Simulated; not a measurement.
# ZrB2 (P6/mmm): thermal expansion from first principles

How much does ZrB2 expand with temperature?

Main program and level: unnamed code; DFT PBEsol, scalar-relativistic, plane waves, PAW; PAW set soft_1.

### Step 1. Set-up

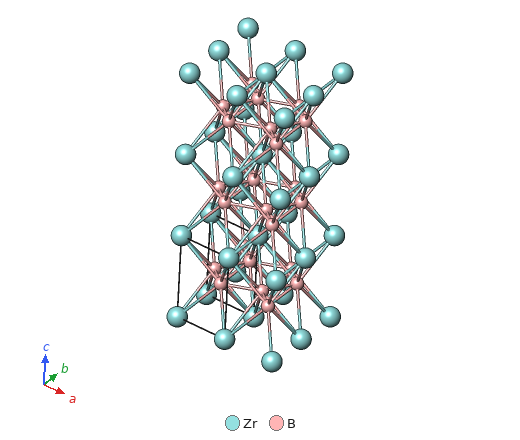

Start, viewed slightly off an axis; zirconium light teal, boron pink. 2×2×3 cells are drawn. Some periodic images of atoms are drawn too.

### Step 2. A first coarse run

Before spending time, one coarse run tells the gap and the pressure of the starting cell.

input.yaml

```yaml
crystal:
  lattice:
    - [3.17, 0.0, 0.0]
    - [-1.585, 2.74530053, 0.0]
    - [0.0, 0.0, 3.533]
  atoms:
    - { symbol: Zr, position: [0.0, 0.0, 0.0] }
    - { symbol: B, position: [0.3333333333, 0.6666666667, 0.5] }
    - { symbol: B, position: [0.6666666667, 0.3333333333, 0.5] }
kpoints:
  mp_grid: { grid: [6, 6, 6] }
hamiltonian:
  xc: pbesol
  pseudopotentials: { kind: paw, paw: { folder: soft_1 }, xc_functional: pbe }
scf:
  occupations: { method: gaussian, width: 0.1 }
  lower_state_search: "off"
output:
  forces: true
  stress: true
  eigenvalues: true
```

Launch:

```console
$ dft run input.yaml --threads 18 --pin off --max-ram 92160MiB --backend cuda --events-out ev --progress --plain --runs-dir out --max-vram 78GiB
```

Numbers of over 12 decimals in the logs are rounded to 6 here.

What it wrote:

```text
Engine: dft, aarch64-unknown-linux-gnu
Pseudopotentials: kind: paw
Pseudopotential: Zr, paw, valence charge 12, recommended cutoff 420 eV (normal), soft_1/Zr.paw
Pseudopotential: B, paw, valence charge 3, recommended cutoff 420 eV (normal), soft_1/B.paw
Functional definition: PBEsol
  exchange = pbesol_x
  correlation = pbesol_c
device memory: the entry about to start is reckoned to put 0.7 GiB on a device that reports 148.6 GiB free (of which the cap on the GPU budget leaves the run 78.0 GiB)
GPU FFT provider: cuFFT
GPU libraries: cuBLAS 13.8.1, cuFFT 12.4.0, cuSOLVER 12.3.2
GPU matrix products: emulated (plane waves: as basis.precision tells), large ones in fixed point in workspaces of 1.00 GiB
Crystal: 3 atoms, lattice volume = 30.746 Å³
Basis set: ecut = 420 eV, 575 PW (Γ), exchange–correlation on 48×48×48 points (8 copies of the dense FFT grid, shifted against one another)
Bands: 13, of which v1, the nominal top of the filled ones, is band 9 counted from 1 (8 counted from 0)
Symmetry: 24 space group operations
Space group: P6/mmm (ITA 191), of the structure as read, at distance tolerance 3.1e-5 Å
k-points: 28 of 216
Non-local potential: Zr, projectors of the file, l = 0: 3, l = 1: 2, l = 2: 2, l = 3: 1
Non-local potential: B, projectors of the file, l = 0: 2, l = 1: 2, l = 2: 1
PAW form: soft (Blöchl's): semilocal exchange-correlation on the pseudo side does not see the compensation charge
PAW frozen core: Zr, regenerated for the run's functional, and the local potential with it (the file was generated under x = pbe(κ = 0.804, μ = 0.219515), c = pbe(β = 0.066725))
PAW frozen core: B, regenerated for the run's functional, and the local potential with it (the file was generated under x = pbe(κ = 0.804, μ = 0.219515), c = pbe(β = 0.066725))
PAW one-centre angular grid: Zr, 590 points (default); XC on 64 Gauss nodes
PAW one-centre angular grid: B, 110 points (default); XC on 64 Gauss nodes
Initial density: superposition of atomic densities (chi_scale 0.1, normalization cell, long waves kept (reshape's long-wave potential 0.00 eV rms))
Initial wavefunctions: pseudopotential atomic-orbital guess
GPU buffer pool allocated for 13824 grid points (all kernels)
GPU transforms: local potential and band sums: pruned to the plane-wave sphere, on 24×24×24
Functional: x = pbesol(κ = 0.804, μ = 0.123457), c = pbesol(β = 0.046)
SCF iter   1: F=—  HF=-4437.664756 eV  |F-HF|=—  |Δ(HF+E_count)|=         —  Δρ=5.39e-2  dr2=1.64e0  ethr=3.10e-3  ⟨swp⟩=5.0  Hψ=1825  notcnv=0
preconditioner: auto → none  [insulator: Δε(μ)=0.231 eV  Ē_g=16.959 eV  σ=0.100 eV  W_gap=0.54  n_scr=8 (ndim 8)  ℏωp=26.8 eV  f_vac=0.000  D(μ)=1.36/eV (n_scr^D=8)  ε∞_Penn≈3.5]
SCF iter   2: F=—  HF=-4437.274881 eV  |F-HF|=—  |Δ(HF+E_count)|=   3.90e-1  Δρ=2.51e-2  dr2=3.44e-1  ethr=3.10e-3  ⟨swp⟩=2.7  Hψ=899  notcnv=0
SCF iter   3: F=—  HF=-4437.182820 eV  |F-HF|=—  |Δ(HF+E_count)|=   9.21e-2  Δρ=8.72e-3  dr2=1.26e-2  ethr=1.91e-3  ⟨swp⟩=2.0  Hψ=702  notcnv=0
SCF iter   4: F=—  HF=-4437.184706 eV  |F-HF|=—  |Δ(HF+E_count)|=   1.89e-3  Δρ=1.30e-3  dr2=3.43e-4  ethr=6.99e-5  ⟨swp⟩=2.6  Hψ=573  notcnv=0
SCF iter   5: F=—  HF=-4437.184807 eV  |F-HF|=—  |Δ(HF+E_count)|=   1.01e-4  Δρ=1.36e-4  dr2=3.40e-6  ethr=1.91e-6  ⟨swp⟩=2.4  Hψ=549  notcnv=0
SCF iter   6: F=—  HF=-4437.184804 eV  |F-HF|=—  |Δ(HF+E_count)|=   2.74e-6  Δρ=2.61e-5  dr2=1.82e-7  ethr=1.89e-8  ⟨swp⟩=2.0  Hψ=612  notcnv=0
SCF iter   7: F=-4437.184804 eV  HF=-4437.184804 eV  |F-HF|=1.61e-9  |Δ(HF+E_count)|=   2.54e-8  Δρ=4.39e-6  dr2=3.82e-9  ethr=5.56e-10  ⟨swp⟩=5.0  Hψ=2130  notcnv=0
SCF 1 converged in 7 iterations: F = -4437.184804 eV  dr2 = 3.82e-9
  greatest PAW one-centre occupation: 0.996 electrons in one spin orbital (limit 2), on the Zr atom at site 0 (counted from 0), in its partial waves of l = 0
SCF converged after 7 iterations
Free energy (F): -4437.184804 eV
Harris-Foulkes:  -4437.184804 eV  (|F-HF|=1.61e-9)
Internal energy: -4437.179727 eV  (E = F + TS)
E sigma→0 (E₀):  -4437.182266 eV
Entropy (-TS):   -0.005078 eV (-1.693 meV/atom)
Fermi energy:    15.270921 eV
--- Per-component energies (eV) ---
  E_band       = -26.725491
  E_kinetic    = 417.976400
  E_local      = -529.385222  (includes V_loc(G=0)·N_el)
  E_nonlocal   = 91.002583
  E_hartree    = 178.618764
  E_xc         = -221.496238
  E_vxc        = -262.901726  (∫ρ·V_xc dr)
  E_paw        = -3059.906528  (= ΣΔE_a)
  E_vpaw       = -100.654226  (= ΣTr[D̂ρ^β])
  E_aug_tail   = -0.000010  (compensation charges beyond the density's cutoff)
  E_ewald      = -1314.184620
  E_core_change = 0.195143  (= ΣΔE_core)
  E_smearing   = -0.005078  (= −TS)
  E_closure    = -0.000000  (closes the sum)
  Σ components = -4437.184804   (vs F -4437.184804, Δ=0.00e0)
--- Forces (eV/Å), atoms counted from 1 ---
  atom   1  Zr     0.00000000     0.00000000     0.00000000
  atom   2  B     -0.00000000     0.00000000     0.00000000
  atom   3  B      0.00000000     0.00000000     0.00000000
  max |Σ_I F_I| component: 1.85e-17 eV/Å
--- Stress (GPa, compression-positive) ---
       -3.061145       0.000000       0.000000
       -0.000000      -3.061145       0.000000
        0.000000       0.000000      -5.373153
  P = ⅓ Tr σ = -3.8318 GPa (-38.318 kbar)
--- Band table (eV; the first three rows and the last of 28) ---
  k-point 0: bands = [... 5 lower, 13.0347, 13.0347, 13.0404, 13.3321, 19.0450, 19.0450, 19.8574, 19.8574]
  k-point 1: bands = [... 5 lower, 11.3819, 13.2947, 13.2947, 14.8770, 17.6566, 17.6566, 19.0686, 19.0686]
  k-point 2: bands = [... 5 lower, 9.6184, 14.0239, 14.0239, 16.3992, 16.3992, 16.5379, 17.4856, 17.4856]
  k-point 27: bands = [... 5 lower, 6.9363, 10.7353, 12.9941, 12.9941, 19.7318, 21.7060, 21.7060, 22.2578]
```

It took 1 s on 1 × NVIDIA GB200 with 18 threads of Arm Neoverse V2, shared host; peak memory 1.1 GiB.

Numbers from this step:

* pressure: -3.832 GPa
* volume per atom: 10.25 Å³/atom
* gap on the k-mesh: 0 eV

The start is under -3.8 GPa at this level and looks like a metal on this mesh.

### Step 3. Relaxation

The vibrations must be taken about the equilibrium of this functional, not about the starting cell, so the structure is relaxed.

input.yaml, as its differences from that of step 2:

```diff
@@ -10,3 +10,3 @@
 kpoints:
-  mp_grid: { grid: [6, 6, 6] }
+  mp_grid: { grid: [15, 15, 12] }
 hamiltonian:
@@ -21 +21,6 @@
   eigenvalues: true
+relax:
+  adjacent_minimum: "off"
+  f_tol: 0.005
+  max_steps: 80
+  cell: { stress_tol: 0.05 }
```

What it wrote:

```text
[...]
Crystal: 3 atoms, lattice volume = 30.746 Å³
Basis set: ecut = 420 eV, 575 PW (Γ), exchange–correlation on 48×48×48 points (8 copies of the dense FFT grid, shifted against one another)
Bands: 13, of which v1, the nominal top of the filled ones, is band 9 counted from 1 (8 counted from 0)
Symmetry: 24 space group operations
[...]
k-points: 189 of 2700
[...]
SCF iter   1: F=—  HF=-4437.716447 eV  |F-HF|=—  |Δ(HF+E_count)|=         —  Δρ=5.36e-2  dr2=1.63e0  ethr=3.10e-3  ⟨swp⟩=5.0  Hψ=12114  notcnv=0
[...]
SCF iter   2: F=—  HF=-4437.342852 eV  |F-HF|=—  |Δ(HF+E_count)|=   3.74e-1  Δρ=2.69e-2  dr2=3.69e-1  ethr=3.10e-3  ⟨swp⟩=2.1  Hψ=4796  notcnv=0
[...]
SCF iter   6: F=-4437.236818 eV  HF=-4437.236818 eV  |F-HF|=1.15e-8  |Δ(HF+E_count)|=   2.22e-8  Δρ=9.45e-6  dr2=1.98e-8  ethr=5.56e-10  ⟨swp⟩=5.2  Hψ=13416  notcnv=0
SCF 1 converged in 6 iterations: F = -4437.236818 eV  dr2 = 1.98e-8
[...]
relax step   1: F+E_penalty+E_count = -4437.23681778 eV  Δ(F+E_penalty+E_count) = +0.000e0 eV  max|allowed force component| = 4.934e-17 eV/Å  Δτ_max = 0.0000 Å  P = -4.061 GPa  Ω = 30.746 Å³  (6 SCF iters, dr2 threshold 1.00e-7 eV, accepted)
[...]
Crystal: 3 atoms, lattice volume = 29.975 Å³
Basis set: ecut = 420 eV, 563 PW (Γ), exchange–correlation on 48×48×48 points (8 copies of the dense FFT grid, shifted against one another)
[...]
iter 1 solved again at ethr=2.30e-5 eV; its pass at ethr=3.10e-3 eV (dr2=4.14e-3 eV) is discarded
[...]
SCF iter   2: F=—  HF=-4437.240921 eV  |F-HF|=—  |Δ(HF+E_count)|=   8.60e-4  Δρ=1.11e-3  dr2=7.17e-4  ethr=2.10e-5  ⟨swp⟩=2.0  Hψ=3393  notcnv=0
[...]
SCF iter   5: F=-4437.240695 eV  HF=-4437.240695 eV  |F-HF|=3.33e-9  |Δ(HF+E_count)|=   2.45e-7  Δρ=6.87e-6  dr2=5.19e-9  ethr=1.51e-9  ⟨swp⟩=2.0  Hψ=9030  notcnv=0
SCF 2 converged in 5 iterations: F = -4437.240695 eV  dr2 = 5.19e-9
relax step   2: F+E_penalty+E_count = -4437.24069483 eV  Δ(F+E_penalty+E_count) = -3.877e-3 eV  max|allowed force component| = 1.480e-16 eV/Å  Δτ_max = 0.0000 Å  P = +2.077 GPa  Ω = 29.975 Å³  energy of the carried Pulay correction = +4.369e-4 eV  (5 SCF iters, dr2 threshold 3.00e-7 eV, accepted)
[...]
Crystal: 3 atoms, lattice volume = 30.216 Å³
[...]
SCF iter   6: F=-4437.243651 eV  HF=-4437.243651 eV  |F-HF|=9.09e-13  |Δ(HF+E_count)|=  1.09e-11  Δρ=6.40e-8  dr2=3.88e-13  ethr=1.00e-12  ⟨swp⟩=1.2  Hψ=7737  notcnv=0
SCF 3 converged in 6 iterations: F = -4437.243651 eV  dr2 = 3.88e-13
relax step   3: F+E_penalty+E_count = -4437.24365084 eV  Δ(F+E_penalty+E_count) = -2.956e-3 eV  max|allowed force component| = 2.899e-16 eV/Å  Δτ_max = 0.0000 Å  P = +0.180 GPa  Ω = 30.216 Å³  energy of the carried Pulay correction = +3.023e-4 eV  (6 SCF iters, dr2 threshold 3.00e-7 eV, accepted)
[...]
relax step   4: F+E_penalty+E_count = -4437.24377854 eV  Δ(F+E_penalty+E_count) = -1.277e-4 eV  max|allowed force component| = 2.344e-16 eV/Å  Δτ_max = 0.0000 Å  P = -0.057 GPa  Ω = 30.240 Å³  energy of the carried Pulay correction = +2.875e-4 eV  (6 SCF iters, dr2 threshold 3.00e-7 eV, accepted)
[...]
relax step   5: F+E_penalty+E_count = -4437.24378392 eV  Δ(F+E_penalty+E_count) = -5.377e-6 eV  max|allowed force component| = 1.974e-16 eV/Å  Δτ_max = 0.0000 Å  P = -0.000 GPa  Ω = 30.233 Å³  energy of the carried Pulay correction = +2.914e-4 eV  (7 SCF iters, dr2 threshold 1.33e-8 eV, accepted)
[...]
SCF iter   8: F=-4437.243507 eV  HF=-4437.243507 eV  |F-HF|=9.09e-13  |Δ(HF+E_count)|=  1.82e-12  Δρ=1.54e-10  dr2=3.60e-18  ethr=1.00e-12  ⟨swp⟩=2.0  Hψ=5941  notcnv=0
SCF 6 converged in 8 iterations: F = -4437.243507 eV  dr2 = 3.60e-18
relax step   6: F+E_penalty+E_count = -4437.24350707 eV  Δ(F+E_penalty+E_count) = +2.769e-4 eV  max|allowed force component| = 1.419e-16 eV/Å  Δτ_max = 0.0000 Å  P = -0.014 GPa  Ω = 30.233 Å³  stress off target by 1.68e-2 GPa  SCF on the basis re-selected at this cell (its energy is not comparable with the rows above)  (8 SCF iters)
basis re-selected at this cell: Δ(F+E_penalty+E_count) = +2.769e-4 eV, ΔP = -0.014 GPa vs the last step (what re-selecting the basis moved, of the pressure what is left beyond the Pulay correction that the steps carried, after the strain that the cell walked since its last selection, with what the two solves' SCF thresholds leave and, on support functions, any second-order correction that the steps lacked; it is no m [...]
SCF converged after 8 iterations
Free energy (F): -4437.243507 eV
[...]
Internal energy: -4437.242437 eV  (E = F + TS)
E sigma→0 (E₀):  -4437.242972 eV
Entropy (-TS):   -0.001071 eV (-0.357 meV/atom)
Fermi energy:    15.922305 eV
[...]
--- Stress (GPa, compression-positive) ---
       -0.012835       0.000000       0.000000
        0.000000      -0.012835       0.000000
        0.000000       0.000000      -0.016846
  P = ⅓ Tr σ = -0.0142 GPa (-0.142 kbar)
--- Band table (eV; the first three rows and the last of 189) ---
  k-point 0: bands = [... 5 lower, 13.2596, 13.2596, 13.2827, 13.6430, 19.3998, 19.3998, 20.2313, 20.2313]
  k-point 1: bands = [... 5 lower, 12.5597, 13.3265, 13.3265, 14.3331, 18.8253, 18.8253, 20.0077, 20.0077]
  k-point 2: bands = [... 5 lower, 11.6495, 13.5251, 13.5251, 15.1691, 17.9628, 17.9628, 19.4177, 19.4177]
  k-point 188: bands = [... 5 lower, 7.1429, 11.0105, 13.2584, 13.2584, 20.1300, 22.1538, 22.1538, 22.6733]
--- Relaxed structure (5 steps of the walk, 5 accepted, 1 SCFs on fresh bases) ---
  F+E_penalty+E_count = -4437.24350707 eV   max|allowed force component| = 1.419e-16 eV/Å   (the final SCF, on the basis selected at the relaxed cell)
  cell:  # Å, volume = 30.2331 Å³
    - [3.154887, 0.0, 0.0]
    - [-1.577444, 2.732212, 0.0]
    - [0.0, 0.0, 3.507391]
  atoms:
    - { symbol: Zr, position: [0, 0.0, 0.0] }
    - { symbol: B, position: [0.333333, 0.666667, 0.5] }
    - { symbol: B, position: [0.666667, 0.333333, 0.5] }
```

Wall time 7.6 s (1 × NVIDIA GB200 with 18 threads); peak memory 1.1 GiB.

Step by step:

```csv
step,energy less that of the first step (eV),largest force component (eV/Å),pressure (GPa),volume (Å³)
1,0.0000,0.0000,-4.06,30.75
2,-0.0039,0.0000,2.08,29.98
3,-0.0068,0.0000,0.18,30.22
4,-0.0070,0.0000,-0.06,30.24
5,-0.0070,0.0000,0.00,30.23
6*,-0.0067,0.0000,-0.01,30.23
```

Relaxation steps marked * repeat the geometry before them on a plane-wave basis chosen anew for their cell, so energy and pressure can jump there.

The run keeps the 24 symmetry operations that it works with, so distortions that break them were not tested.

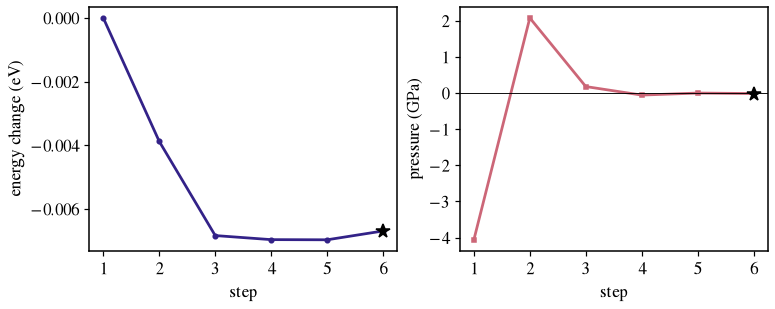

Energy and pressure along the relaxation. Stars mark steps on a basis chosen anew.

```csv
"conventional cell, symmetrised",before,after,change
a (Å),3.170,3.155,-0.5 %
b (Å),3.170,3.155,-0.5 %
c (Å),3.533,3.507,-0.7 %
volume (Å³/atom),10.25,10.08,-1.7 %
```

Final coordinates:

```xyz
3
Lattice="3.1549 0.0000 0.0000 -1.5774 2.7322 0.0000 0.0000 0.0000 3.5074" Properties=species:S:1:pos:R:3 pbc="T T T"
Zr    0.0000    0.0000    0.0000
B     0.0000    1.8215    1.7537
B     1.5774    0.9107    1.7537
```

Numbers from this step:

| Quantity | Value |
| --- | --- |
| pressure | -0.01417 GPa |
| volume per atom | 10.08 Å³/atom |

The relaxation ends with a pressure of -0.01 GPa.

### Step 4. Relaxing to small residual forces and stress

The thresholds are tightened for a last relaxation ahead of the phonons, and where mesh or smearing change with them the cell follows.

input.yaml, the sections that differ from step 3:

```yaml
crystal:
  lattice:
    - [3.1548871776, 0.0, 0.0]
    - [-1.5774435888, 2.7322124419, 0.0]
    - [0.0, 0.0, 3.5073905914]
  atoms:
    - { symbol: Zr, position: [0.0, 0.0, 0.0] }
    - { symbol: B, position: [0.3333333333, 0.6666666667, 0.5] }
    - { symbol: B, position: [0.6666666667, 0.3333333333, 0.5] }
scf:
  occupations: { method: methfessel_paxton, width: 0.2 }
  lower_state_search: "off"
relax:
  adjacent_minimum: "off"
  f_tol: 0.001
  max_steps: 60
  cell: { stress_tol: 0.01 }
# kpoints, hamiltonian, output: as in step 3
```

What it wrote:

```text
[...]
GPU FFT provider: cuFFT
GPU libraries: cuBLAS 13.8.1, cuFFT 12.4.0, cuSOLVER 12.3.2
[...]
Crystal: 3 atoms, lattice volume = 30.233 Å³
Basis set: ecut = 420 eV, 563 PW (Γ), exchange–correlation on 48×48×48 points (8 copies of the dense FFT grid, shifted against one another)
[...]
k-point 188: bands = [... 5 lower, 7.1441, 11.0116, 13.2599, 13.2599, 20.1312, 22.1556, 22.1556, 22.6750]
--- Relaxed structure (2 steps of the walk, 2 accepted, 1 SCFs on fresh bases) ---
[...]
cell:  # Å, volume = 30.2306 Å³
    - [3.154737, 0.0, 0.0]
    - [-1.577369, 2.732083, 0]
    - [0.0, 0, 3.507434]
  atoms:
    - { symbol: Zr, position: [0, 0, 0] }
    - { symbol: B, position: [0.333333, 0.666667, 0.5] }
    - { symbol: B, position: [0.666667, 0.333333, 0.5] }
[key lines of the parts left out:]
SCF converged after 5 iterations
Free energy (F): -4437.242805 eV
Fermi energy:    15.918435 eV
P = ⅓ Tr σ = 0.0021 GPa (0.021 kbar)
```

Elapsed: 3.8 s, on 1 × NVIDIA GB200 with 18 threads; peak memory 1 GiB.

Little changed from the start: no atom moved by 0.005 Å and no cell edge by 0.1 %.

Numbers from this step:

```
pressure : 0.002124 GPa
```

The residual pressure is 0.0021 GPa, small enough for phonons.

(Part 1 of 2 ends here.)

[Logs are printed without paths, hosts, clocks, repeated set-up lines and the standing remarks that a program may print on its own settings, such as how far it seeks lower states.]

[Hosts, paths, dates, database ids (printed as entryN), source tags and the programs' standing remarks are cut or masked in the printed files.]

[A step with changed settings may run another functional than the one named; its input shows which.]
